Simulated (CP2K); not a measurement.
# 2-methoxyfuran: bond lengths and angles

2-methoxyfuran (C₅H₆O₂), its geometry optimised with PBE in CP2K. Hydrogen atoms carry no label.

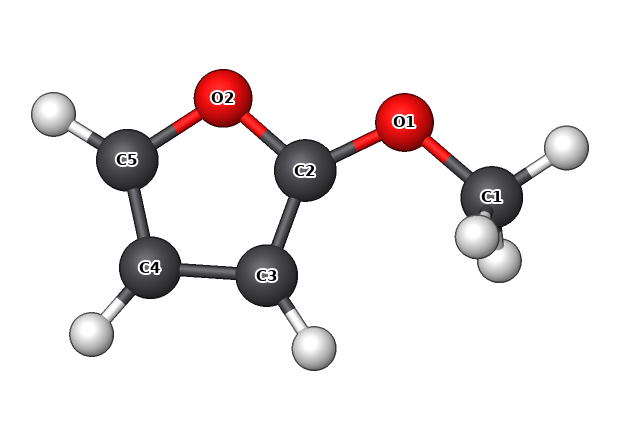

All atoms other than hydrogen lie in one plane, to within 0.01 Å. Among the bonds without hydrogen the shortest is an O–C bond with 1.347 Å, the longest a C–C bond with 1.440 Å.

| bond | length (Å) |
| --- | --- |
| C1–O1 | 1.438 |
| O1–C2 | 1.347 |
| C2–C3 | 1.372 |
| C2–O2 | 1.363 |
| C3–C4 | 1.440 |
| C4–C5 | 1.362 |
| C5–O2 | 1.392 |

```
   angle  degrees
C1–O1–C2    113.7
O1–C2–C3    135.1
O1–C2–O2    113.1
C3–C2–O2    111.8
C2–C3–C4    105.1
C3–C4–C5    107.1
C4–C5–O2    110.1
C2–O2–C5    105.9
```

Cost of the run (CP2K, relaxation, PBE, C5H6O2, 13 atoms, basis TZV2P-MOLOPT): 6.6 min of wall time on 2 threads of Arm Neoverse V1, shared host.
